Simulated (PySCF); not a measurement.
**Run report: C2H6F2, geometry relaxation**

- system: C2H6F2
- method: PBE0-D3(BJ)/def2-SVPD geometry optimisation, gas phase (PySCF 2.14.0)

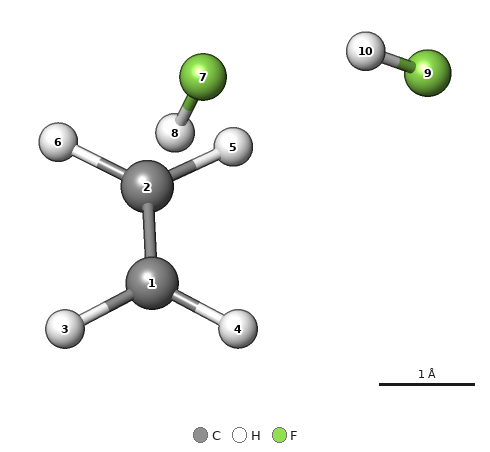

The starting structure (ball-and-stick view, seen at a tilt; atoms are numbered from 1 in the order of the input). Bond lengths as drawn: C–C 1.30 Å, C–H 1.05 to 1.11 Å and F–H 0.93 to 0.97 Å.

Input file
```
{"job": {"xc": "PBE0", "basis": "def2-SVPD", "d3": "d3bj", "grid": 2, "kind": "geom", "shake": 0.01}, "charge": 0, "multiplicity": 1, "parts": [{"atoms": "0-5", "charge": 0, "multiplicity": 1}, {"atoms": "6-7", "charge": 0, "multiplicity": 1}, {"atoms": "8-9", "charge": 0, "multiplicity": 1}]}
C     -0.623086    -0.021832     0.012018
C      0.660996     0.156885    -0.115498
H     -1.291533     0.755408     0.448319
H     -1.115656    -0.870983    -0.370328
H      1.284642    -0.591838    -0.594359
H      1.165851     1.054832     0.233251
F      0.382489    -1.466159     2.251151
H      0.222308    -0.854195     1.515596
F      1.047374    -3.302554     0.578534
H      0.898606    -2.953734     1.427403
```

The first line tells a small driver script what to run in PySCF; the rest is the geometry in Å.

Launch command:
```bash
OMP_NUM_THREADS=1 python <driver script> task.json out
```

Output
```
step   0  E = -279.00645400  max force = 0.041998
step   1  E = -279.01098909  max force = 0.003830
step   2  E = -279.01140663  max force = 0.002118
step   3  E = -279.01155643  max force = 0.001028
step   4  E = -279.01157177  max force = 0.000311
step   5  E = -279.01157423  max force = 0.000308
optimisation converged
```

Trajectory as extended XYZ (Å, eV, eV/Å), 6 frames, from step=0 to step=5
```
10
Properties=species:S:1:pos:R:3:forces:R:3 step=0 energy=-7592.15232
C    -0.6231   -0.0218    0.0120   -2.1596   1.6317   0.7181
C     0.6610    0.1569   -0.1155    2.0327   0.3129  -0.2425
H    -1.2915    0.7554    0.4483    0.4919  -0.4521  -0.1384
H    -1.1157   -0.8710   -0.3703   -0.6276  -1.3429  -0.5052
H     1.2846   -0.5918   -0.5944    0.1729  -0.2087  -0.0808
H     1.1659    1.0548    0.2333    0.0388   0.1677   0.0898
F     0.3825   -1.4662    2.2511   -0.1394   0.5028  -0.3265
H     0.2223   -0.8542    1.5156    0.1964  -0.6556   0.6430
F     1.0474   -3.3026    0.5785    0.0893  -0.2506  -0.1128
H     0.8986   -2.9537    1.4274   -0.0955   0.2948  -0.0446
10
Properties=species:S:1:pos:R:3:forces:R:3 step=1 energy=-7592.27573
C    -0.6649    0.0180   -0.0226   -0.0553  -0.1205  -0.1733
C     0.6549    0.1744   -0.1305    0.1970   0.0667  -0.0278
H    -1.2977    0.7825    0.4172   -0.1316   0.1694   0.1290
H    -1.1586   -0.8753   -0.4079   -0.0465  -0.0619  -0.0045
H     1.2821   -0.5879   -0.5978    0.0159  -0.0258  -0.0135
H     1.1534    1.0759    0.2310    0.0202   0.0288   0.0080
F     0.3820   -1.4740    2.2579    0.0489  -0.1081   0.0145
H     0.2501   -0.8544    1.5546   -0.0580   0.0761  -0.0204
F     1.1102   -3.4791    0.7055   -0.0451   0.1236  -0.0261
H     0.8458   -2.8041    1.2960    0.0545  -0.1484   0.1141
10
Properties=species:S:1:pos:R:3:forces:R:3 step=2 energy=-7592.28709
C    -0.6670    0.0313   -0.0495   -0.0094   0.0372   0.0701
C     0.6566    0.1887   -0.1530    0.0106  -0.0270   0.0147
H    -1.2979    0.7974    0.4097   -0.0007  -0.0072  -0.0428
H    -1.1639   -0.8679   -0.4225    0.0017   0.0159  -0.0194
H     1.2842   -0.5792   -0.6126   -0.0033   0.0113  -0.0107
H     1.1568    1.0874    0.2160   -0.0104   0.0145  -0.0224
F     0.3984   -1.4975    2.2381   -0.0289   0.0808   0.1007
H     0.2301   -0.8441    1.5720    0.0247  -0.1089  -0.0444
F     1.0968   -3.4411    0.6757    0.0117  -0.0451  -0.0338
H     0.8630   -2.8524    1.3620    0.0040   0.0285  -0.0118
10
Properties=species:S:1:pos:R:3:forces:R:3 step=3 energy=-7592.29117
C    -0.6686    0.0419   -0.0518    0.0059   0.0150   0.0424
C     0.6561    0.1958   -0.1560   -0.0393  -0.0145   0.0129
H    -1.3032    0.8095    0.4023    0.0460  -0.0321  -0.0394
H    -1.1658   -0.8564   -0.4277    0.0025   0.0190  -0.0093
H     1.2819   -0.5728   -0.6176   -0.0096   0.0106  -0.0058
H     1.1575    1.0964    0.2071   -0.0084  -0.0016  -0.0060
F     0.3934   -1.4791    2.2696   -0.0047   0.0087  -0.0529
H     0.2330   -0.8740    1.5574    0.0084  -0.0245   0.0428
F     1.0948   -3.4405    0.6672   -0.0111   0.0295   0.0242
H     0.8707   -2.8603    1.3641    0.0102  -0.0100  -0.0090
10
Properties=species:S:1:pos:R:3:forces:R:3 step=4 energy=-7592.29158
C    -0.6690    0.0399   -0.0496    0.0058   0.0121  -0.0105
C     0.6550    0.1930   -0.1543    0.0018  -0.0040  -0.0160
H    -1.2983    0.8122    0.3988   -0.0095  -0.0020   0.0058
H    -1.1696   -0.8541   -0.4301    0.0027   0.0026   0.0042
H     1.2806   -0.5728   -0.6200   -0.0024  -0.0045   0.0040
H     1.1551    1.0953    0.2061   -0.0008  -0.0027   0.0054
F     0.3935   -1.4844    2.2664    0.0019  -0.0050  -0.0004
H     0.2341   -0.8751    1.5587   -0.0013  -0.0036   0.0049
F     1.0932   -3.4370    0.6687    0.0020   0.0026  -0.0019
H     0.8724   -2.8571    1.3664   -0.0003   0.0045   0.0046
10
Properties=species:S:1:pos:R:3:forces:R:3 step=5 energy=-7592.29165
C    -0.6694    0.0427   -0.0515   -0.0023  -0.0158  -0.0084
C     0.6547    0.1928   -0.1568    0.0046   0.0070   0.0047
H    -1.3000    0.8133    0.3978    0.0004   0.0117   0.0056
H    -1.1700   -0.8514   -0.4313   -0.0042  -0.0018  -0.0018
H     1.2784   -0.5751   -0.6213   -0.0025  -0.0029  -0.0012
H     1.1568    1.0934    0.2049    0.0026  -0.0003   0.0004
F     0.3943   -1.4872    2.2664   -0.0011   0.0031   0.0028
H     0.2338   -0.8767    1.5602   -0.0012  -0.0024   0.0004
F     1.0934   -3.4347    0.6690    0.0046  -0.0036  -0.0071
H     0.8729   -2.8558    1.3676   -0.0009   0.0049   0.0046
```

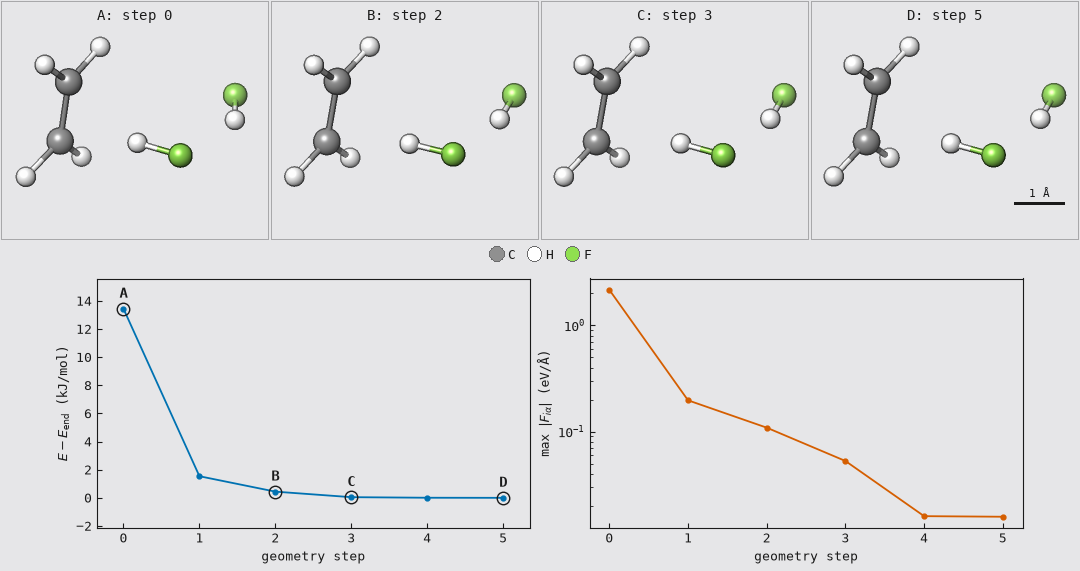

Frames of the relaxation (ball-and-stick view, seen at a tilt) above the curves, on which the letters mark them (steps are counted from 0).

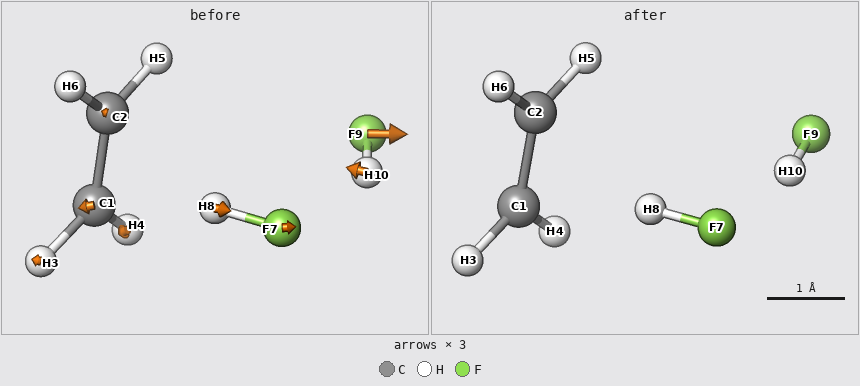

Before (left) and after (right) the relaxation, at one scale (ball-and-stick view, seen at a tilt). The orange arrows give the displacements, magnified 3 times. The largest move after the best rigid fit is that of F9, 0.18 Å. By element the largest moves are F 0.18 Å, H 0.10 Å, C 0.08 Å. Distances before and after: C1–H4 1.054 → 1.093 Å, C1–C2 1.303 → 1.337 Å, F7–H8 0.970 → 0.947 Å, C1–H3 1.114 → 1.092 Å. Among the angles that change: H3–C1–H4 115.1° → 117.1°. After 5 geometry steps the energy has fallen by 13.4 kJ/mol. The largest force component goes from 2.2 to 0.016 eV/Å. (Atoms are counted from 1 in the order of the input.)

Results in brief

| quantity | value |
| --- | --- |
| outcome | converged |
| total energy | −279.011574 hartree |
| dipole moment | 3.65 D |
| point group | C1 |
| hardware | 1 CPU thread, shared host |
| wall time | 38 s |
| peak memory | 0.58 GiB |

Hardware used: one thread of Arm Neoverse V1. The machine was shared with other jobs.
